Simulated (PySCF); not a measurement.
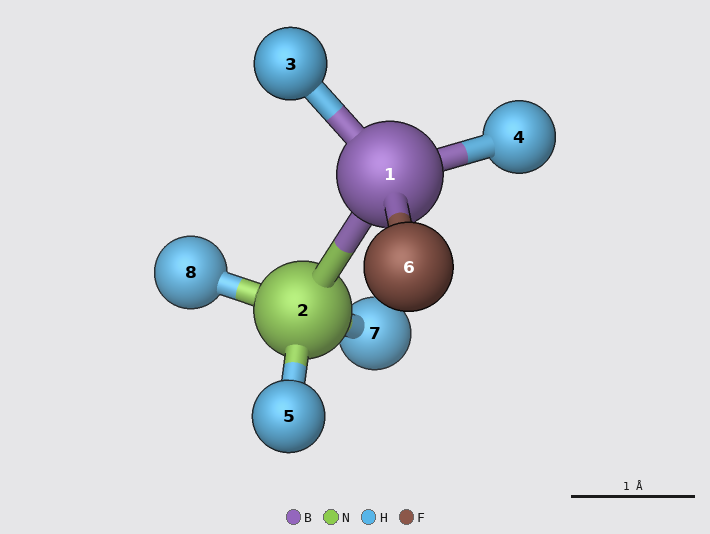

The view is orthographic, and the bar gives the scale. The computed structure is the end point of a PBE0-D4/def2-TZVP optimisation. No frequency run is at hand to confirm it as a minimum.

Reconstruct the coordinates (Å) as seen: x to the right, y up, z towards the viewer, origin at the mean of the atomic positions.

```xyz
8
BFH5N
B    0.36   0.59   0.51
N   -0.35  -0.52  -0.54
H   -0.45   1.49   0.61
H    1.41   0.89  -0.02
H   -0.46  -1.38  -0.02
F    0.51  -0.16   1.68
H    0.24  -0.70  -1.35
H   -1.26  -0.21  -0.86
```

Timing: a run of the PBE0-D4/def2-TZVP calculation behind this (8 atoms in its input) took 67 s (wall time) on 4 threads of Arm Neoverse V1. The host was shared with other jobs, which can slow a run.
